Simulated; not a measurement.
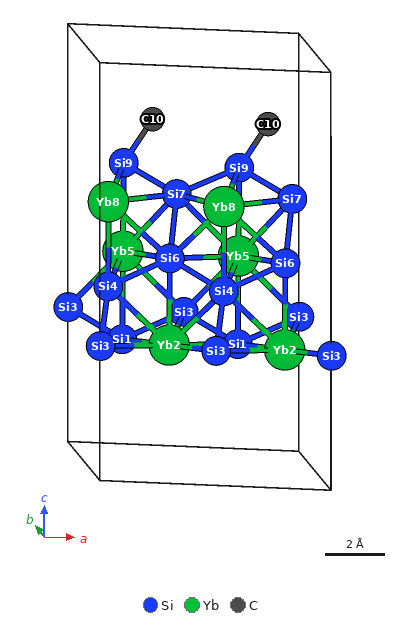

Figure 1. The structure as given in the input (ball-and-stick view of the 2 × 1 repeat of the cell, with the vacuum cut short, seen slightly off an axis; atoms are numbered from 1 in the order of the input). An atom can appear more than once, as a periodic image.

# Run report: Yb3Si6C, geometry relaxation (part 1 of 3)

- system: Yb3Si6C (slab, 10 atoms in the cell)
- method: DFT PBEsol, scalar-relativistic, plane waves, PAW, no spin polarisation

The input holds or restrains some coordinates. Forces given for the steps count only the free coordinates. It belongs to a series of runs on one base structure; here: C over the place (1/4, 0/4) of the surface cell, its height relaxed. Figures and captions count atoms from 1; the log counts them from 0 in places.

### Input file
```yaml
crystal:
  lattice:
    - [4.0029383292, 0.0, 0.0]
    - [-2.0014691646, 5.1530976334, 0.0]
    - [0.0, 0.0, 24.9848329924]
  atoms:
    - { symbol: Si, position: [0.4385693389, 0.8771386777, 0.3402063965] }
    - { symbol: Yb, position: [0.7262832066, 0.4525664132, 0.3573162996] }
    - { symbol: Si, position: [0.0139970743, 0.0279941487, 0.3744262027] }
    - { symbol: Si, position: [0.1648525454, 0.3297050908, 0.442865815] }
    - { symbol: Yb, position: [0.4516631135, 0.903439457, 0.4630169641] }
    - { symbol: Si, position: [0.7408204022, 0.4818931205, 0.4779577639] }
    - { symbol: Si, position: [0.8748090717, 0.7496508861, 0.5549777055] }
    - { symbol: Yb, position: [0.1655192425, 0.3306948472, 0.5623970412] }
    - { symbol: Si, position: [0.4669200393, 0.9338161063, 0.5860481315] }
    - { symbol: C, position: [0.7169200393, 0.9338161063, 0.649286497] }
basis:
  ecutwfc: 420
kpoints:
  mp_grid: { grid: [8, 6, 1] }
hamiltonian:
  xc: pbesol
scf:
  occupations: { method: gaussian, width: 0.1 }
output:
  forces: true
  eigenvalues: true
  write_density: true
  write_potential: true
  elf: true
  volumetric_format: npy
relax:
  adjacent_minimum: "off"
  f_tol: 0.02
  max_steps: 25
  constraints: [{ sites: [0, 1, 2, 3, 4, 5, 6, 7, 8] }, { site: 9, fix: xy }]
efield:
  axis: 3
  dipole_correction: true
  ramp_width: 0.04
```

Run as:
```bash
dft run input.yaml --threads 4 --pin off --max-ram 10240MiB --backend cpu --events-out ev --progress --plain --runs-dir out
```

### What the program printed
```
Engine: dft, aarch64-unknown-linux-gnu
Pseudopotentials: kind: paw
Pseudopotential: Si, paw, valence charge 4, recommended cutoff 420 eV (normal), Si.paw
Pseudopotential: Yb, paw, valence charge 24, recommended cutoff 420 eV (normal), Yb.paw
Pseudopotential: C, paw, valence charge 4, recommended cutoff 420 eV (normal), C.paw
Functional definition: PBEsol
  exchange = pbesol_x
  correlation = pbesol_c
Crystal: 10 atoms, lattice volume = 515.375 Å³
Basis set: ecut = 420 eV, 10093 PW (Γ), exchange–correlation on 54×80×360 points (8 copies of the dense FFT grid, shifted against one another)
Bands: 60, of which v1, the nominal top of the filled ones, is band 50 counted from 1 (49 counted from 0)
Symmetry: 1 space group operations
Space group: P1 (ITA 1), of the structure as read, at distance tolerance 8.0e-5 Å
k-points: 26 of 48 (time reversal used)
Non-local potential: Si, projectors of the file, l = 0: 2, l = 1: 2, l = 2: 2
Non-local potential: Yb, projectors of the file, l = 0: 3, l = 1: 2, l = 2: 2, l = 3: 3
Non-local potential: C, projectors of the file, l = 0: 2, l = 1: 2, l = 2: 1
PAW form: soft (Blöchl's): semilocal exchange-correlation on the pseudo side does not see the compensation charge
PAW frozen core: Si, regenerated for the run's functional, and the local potential with it (the file was generated under x = pbe(κ = 0.804, μ = 0.2195149727645171), c = pbe(β = 0.06672455060314922))
PAW frozen core: Yb, regenerated for the run's functional, and the local potential with it (the file was generated under x = pbe(κ = 0.804, μ = 0.2195149727645171), c = pbe(β = 0.06672455060314922))
PAW frozen core: C, regenerated for the run's functional, and the local potential with it (the file was generated under x = pbe(κ = 0.804, μ = 0.2195149727645171), c = pbe(β = 0.06672455060314922))
PAW one-centre angular grid: Si, 110 points (default); XC on 64 Gauss nodes
PAW one-centre angular grid: Yb, 590 points (default); XC on 64 Gauss nodes
PAW one-centre angular grid: C, 110 points (default); XC on 64 Gauss nodes
Initial density: superposition of atomic densities (neutral atoms: chi_scale 0, normalization atom), corrected by the library's trained network
Initial wavefunctions: pseudopotential atomic-orbital guess
Functional: x = pbesol(κ = 0.804, μ = 0.12345679012345678), c = pbesol(β = 0.046)
SCF iter   1: F=—  HF=-45003.365684 eV  |F-HF|=—  |Δ(HF+E_count)|=         —  Δρ=1.27e-2  dr2=3.00e0  ethr=1.77e-3  p=-0.251 e·Å  D=-8.83e-2 V/Å  ΔV_dip=2.21 eV  dr2_dipole=5.33e-1  V_vac-E_F(+/−)=6.20/4.00 eV  ⟨swp⟩=9.7  Hψ=8279  notcnv=0
efield: sawtooth ramp at fractional position 0.9747 (placed from the atoms, in the widest stretch of the axis that holds none; the zero of the levels goes with the place), width 0.0400; the density the first Hamiltonian is built on has a dipole p = -0.251 e·Å; the dipole correction subtracts the counter field D = -8.83e-2 V/Å, which shifts the + side's vacuum level by +2.21 eV against the − side's; the planar-averaged density in the ramp window peaks in size at 3.8e-6 e/Å³
preconditioner: auto → LDOS  [metal: Δε(μ)=0.055 eV  Ē_g=8.506 eV  σ=0.100 eV  W_gap=0.29  n_scr=78 (ndim 8)  ℏωp=15.9 eV  f_vac=0.593  D(μ)=3.44/eV (n_scr^D=8)  β→1.0]
SCF iter   2: F=—  HF=-45003.638711 eV  |F-HF|=—  |Δ(HF+E_count)|=   2.73e-1  Δρ=4.38e-2  dr2=1.29e1  ethr=1.77e-3  p=-0.238 e·Å  D=-8.36e-2 V/Å  ΔV_dip=2.09 eV  dr2_dipole=1.09e0  V_vac-E_F(+/−)=5.76/3.67 eV  ⟨swp⟩=3.2  Hψ=2875  notcnv=0  defer=91  recentre
SCF iter   3: F=—  HF=-45003.298513 eV  |F-HF|=—  |Δ(HF+E_count)|=   3.40e-1  Δρ=1.11e-2  dr2=1.51e0  ethr=1.77e-3  p=-0.250 e·Å  D=-8.79e-2 V/Å  ΔV_dip=2.20 eV  dr2_dipole=2.32e-1  V_vac-E_F(+/−)=6.19/4.00 eV  ⟨swp⟩=3.0  Hψ=2464  notcnv=0  defer=46
SCF iter   4: F=—  HF=-45003.221857 eV  |F-HF|=—  |Δ(HF+E_count)|=   7.67e-2  Δρ=4.97e-3  dr2=1.48e-1  ethr=1.51e-3  p=-0.248 e·Å  D=-8.72e-2 V/Å  ΔV_dip=2.18 eV  dr2_dipole=8.43e-3  V_vac-E_F(+/−)=6.13/3.95 eV  ⟨swp⟩=2.0  Hψ=1873  notcnv=0  defer=70
SCF iter   5: F=—  HF=-45003.215521 eV  |F-HF|=—  |Δ(HF+E_count)|=   6.34e-3  Δρ=2.35e-3  dr2=3.99e-2  ethr=1.48e-4  p=-0.248 e·Å  D=-8.72e-2 V/Å  ΔV_dip=2.18 eV  dr2_dipole=5.66e-3  V_vac-E_F(+/−)=6.13/3.95 eV  ⟨swp⟩=1.1  Hψ=1524  notcnv=0  defer=82
SCF iter   6: F=—  HF=-45003.217543 eV  |F-HF|=—  |Δ(HF+E_count)|=   2.02e-3  Δρ=3.59e-3  dr2=7.50e-2  ethr=3.99e-5  p=-0.250 e·Å  D=-8.78e-2 V/Å  ΔV_dip=2.19 eV  dr2_dipole=4.85e-4  V_vac-E_F(+/−)=6.15/3.95 eV  ⟨swp⟩=2.0  Hψ=2333  notcnv=0  defer=82
SCF iter   7: F=—  HF=-45003.214345 eV  |F-HF|=—  |Δ(HF+E_count)|=   3.20e-3  Δρ=1.41e-3  dr2=1.15e-2  ethr=3.99e-5  p=-0.251 e·Å  D=-8.81e-2 V/Å  ΔV_dip=2.20 eV  dr2_dipole=1.19e-5  V_vac-E_F(+/−)=6.15/3.94 eV  ⟨swp⟩=1.0  Hψ=1477  notcnv=0  defer=82
SCF iter   8: F=—  HF=-45003.213786 eV  |F-HF|=—  |Δ(HF+E_count)|=   5.59e-4  Δρ=6.45e-4  dr2=2.32e-3  ethr=1.15e-5  p=-0.251 e·Å  D=-8.82e-2 V/Å  ΔV_dip=2.20 eV  dr2_dipole=1.39e-4  V_vac-E_F(+/−)=6.15/3.95 eV  ⟨swp⟩=1.2  Hψ=1483  notcnv=0  defer=82
SCF iter   9: F=—  HF=-45003.213571 eV  |F-HF|=—  |Δ(HF+E_count)|=   2.15e-4  Δρ=4.44e-4  dr2=1.09e-3  ethr=2.32e-6  p=-0.251 e·Å  D=-8.82e-2 V/Å  ΔV_dip=2.20 eV  dr2_dipole=6.12e-6  V_vac-E_F(+/−)=6.15/3.95 eV  ⟨swp⟩=1.8  Hψ=1711  notcnv=0  defer=82
SCF iter  10: F=—  HF=-45003.213555 eV  |F-HF|=—  |Δ(HF+E_count)|=   1.64e-5  Δρ=2.29e-4  dr2=3.37e-4  ethr=1.09e-6  p=-0.251 e·Å  D=-8.82e-2 V/Å  ΔV_dip=2.20 eV  dr2_dipole=2.00e-6  V_vac-E_F(+/−)=6.15/3.95 eV  ⟨swp⟩=1.1  Hψ=1480  notcnv=0  defer=82
SCF iter  11: F=—  HF=-45003.213547 eV  |F-HF|=—  |Δ(HF+E_count)|=   8.15e-6  Δρ=6.24e-5  dr2=2.93e-5  ethr=3.37e-7  p=-0.251 e·Å  D=-8.82e-2 V/Å  ΔV_dip=2.20 eV  dr2_dipole=3.67e-7  V_vac-E_F(+/−)=6.15/3.95 eV  ⟨swp⟩=1.2  Hψ=1494  notcnv=0  defer=82
SCF iter  12: F=-45003.213547 eV  HF=-45003.213549 eV  |F-HF|=2.19e-6  |Δ(HF+E_count)|=   2.26e-6  Δρ=2.60e-5  dr2=4.45e-6  ethr=1.00e-8  p=-0.251 e·Å  D=-8.82e-2 V/Å  ΔV_dip=2.20 eV  dr2_dipole=3.52e-8  V_vac-E_F(+/−)=6.15/3.95 eV  ⟨swp⟩=23.8  Hψ=19822  notcnv=0
SCF 1 converged in 12 iterations: F = -45003.213547 eV  dr2 = 4.45e-6
  greatest PAW one-centre occupation: 0.997 electrons in one spin orbital (limit 2), on the Yb atom at site 4 (counted from 0), in its partial waves of l = 0
relax step   1: F+E_penalty+E_count = -45003.21354692 eV  Δ(F+E_penalty+E_count) = +0.000e0 eV  max|allowed force component| = 2.093e0 eV/Å  Δτ_max = 0.0000 Å  (12 SCF iters, dr2 threshold 1.00e-5 eV, accepted)
Initial density: handed on by an earlier stage of this run
Initial wavefunctions: those handed on with the density
iter 1 solved again at ethr=6.87e-4 eV; its pass at ethr=3.10e-3 eV (dr2=6.87e-1 eV) is discarded
SCF iter   1: F=—  HF=-45003.391038 eV  |F-HF|=—  |Δ(HF+E_count)|=         —  Δρ=6.10e-3  dr2=7.05e-1  ethr=6.87e-4  p=-0.251 e·Å  D=-8.82e-2 V/Å  ΔV_dip=2.20 eV  dr2_dipole=1.67e-1  V_vac-E_F(+/−)=6.19/3.98 eV  ⟨swp⟩=1.0  Hψ=3969  notcnv=0  defer=76
efield: sawtooth ramp at fractional position 0.9747 (handed on by an earlier solve), width 0.0400; the density the first Hamiltonian is built on has a dipole p = -0.251 e·Å; the dipole correction subtracts the counter field D = -8.82e-2 V/Å, which shifts the + side's vacuum level by +2.20 eV against the − side's; the planar-averaged density in the ramp window peaks in size at 1.1e-7 e/Å³
preconditioner: auto → LDOS  [metal: Δε(μ)=0.018 eV  Ē_g=8.409 eV  σ=0.100 eV  W_gap=0.10  n_scr=78 (ndim 8)  ℏωp=15.9 eV  f_vac=0.595  D(μ)=5.65/eV (n_scr^D=20)  β→1.0]
SCF iter   2: F=—  HF=-45003.356488 eV  |F-HF|=—  |Δ(HF+E_count)|=   3.46e-2  Δρ=2.25e-3  dr2=7.11e-2  ethr=6.87e-4  p=-0.264 e·Å  D=-9.27e-2 V/Å  ΔV_dip=2.32 eV  dr2_dipole=1.17e-2  V_vac-E_F(+/−)=6.25/3.93 eV  ⟨swp⟩=2.0  Hψ=2263  notcnv=0  defer=76
SCF iter   3: F=—  HF=-45003.354131 eV  |F-HF|=—  |Δ(HF+E_count)|=   2.36e-3  Δρ=1.53e-3  dr2=1.39e-2  ethr=7.11e-5  p=-0.257 e·Å  D=-9.02e-2 V/Å  ΔV_dip=2.25 eV  dr2_dipole=7.36e-4  V_vac-E_F(+/−)=6.21/3.95 eV  ⟨swp⟩=2.1  Hψ=2348  notcnv=0  defer=73
SCF iter   4: F=—  HF=-45003.354122 eV  |F-HF|=—  |Δ(HF+E_count)|=   8.61e-6  Δρ=2.11e-3  dr2=2.39e-2  ethr=1.39e-5  p=-0.257 e·Å  D=-9.02e-2 V/Å  ΔV_dip=2.25 eV  dr2_dipole=4.46e-5  V_vac-E_F(+/−)=6.19/3.94 eV  ⟨swp⟩=2.1  Hψ=2437  notcnv=0  defer=73
SCF iter   5: F=—  HF=-45003.352775 eV  |F-HF|=—  |Δ(HF+E_count)|=   1.35e-3  Δρ=9.13e-4  dr2=4.50e-3  ethr=1.39e-5  p=-0.256 e·Å  D=-9.00e-2 V/Å  ΔV_dip=2.25 eV  dr2_dipole=5.27e-5  V_vac-E_F(+/−)=6.19/3.94 eV  ⟨swp⟩=1.0  Hψ=1614  notcnv=0  defer=73
SCF iter   6: F=—  HF=-45003.352509 eV  |F-HF|=—  |Δ(HF+E_count)|=   2.66e-4  Δρ=2.90e-4  dr2=4.77e-4  ethr=4.50e-6  p=-0.256 e·Å  D=-8.97e-2 V/Å  ΔV_dip=2.24 eV  dr2_dipole=9.36e-7  V_vac-E_F(+/−)=6.19/3.94 eV  ⟨swp⟩=1.0  Hψ=1498  notcnv=0  defer=73
SCF iter   7: F=—  HF=-45003.352517 eV  |F-HF|=—  |Δ(HF+E_count)|=   8.29e-6  Δρ=1.22e-4  dr2=7.27e-5  ethr=1.00e-7  p=-0.255 e·Å  D=-8.96e-2 V/Å  ΔV_dip=2.24 eV  dr2_dipole=1.18e-7  V_vac-E_F(+/−)=6.18/3.95 eV  ⟨swp⟩=25.5  Hψ=22395  notcnv=0
SCF iter   8: F=—  HF=-45003.352520 eV  |F-HF|=—  |Δ(HF+E_count)|=   2.43e-6  Δρ=1.07e-4  dr2=5.87e-5  ethr=7.27e-8  p=-0.255 e·Å  D=-8.95e-2 V/Å  ΔV_dip=2.24 eV  dr2_dipole=2.08e-9  V_vac-E_F(+/−)=6.18/3.95 eV  ⟨swp⟩=16.2  Hψ=19072  notcnv=0
SCF iter   9: F=-45003.352491 eV  HF=-45003.352519 eV  |F-HF|=2.79e-5  |Δ(HF+E_count)|=   1.05e-6  Δρ=5.63e-5  dr2=2.15e-5  ethr=5.87e-8  p=-0.255 e·Å  D=-8.95e-2 V/Å  ΔV_dip=2.24 eV  dr2_dipole=2.07e-9  V_vac-E_F(+/−)=6.18/3.95 eV  ⟨swp⟩=15.2  Hψ=18844  notcnv=0
SCF 2 converged in 9 iterations: F = -45003.352491 eV  dr2 = 2.15e-5
relax step   2: F+E_penalty+E_count = -45003.35249081 eV  Δ(F+E_penalty+E_count) = -1.389e-1 eV  max|allowed force component| = 1.173e0 eV/Å  Δτ_max = 0.0838 Å  (9 SCF iters, dr2 threshold 1.00e-4 eV, accepted)
iter 1 solved again at ethr=8.56e-4 eV; its pass at ethr=3.10e-3 eV (dr2=8.56e-1 eV) is discarded
```

The PBEsol relaxation behind this (10 atoms in its input) took 3.3 min of wall time on 4 threads of Arm Neoverse V1, with a peak memory of 1.3 GiB. The host was shared, so the time is rough. The program was a development build.
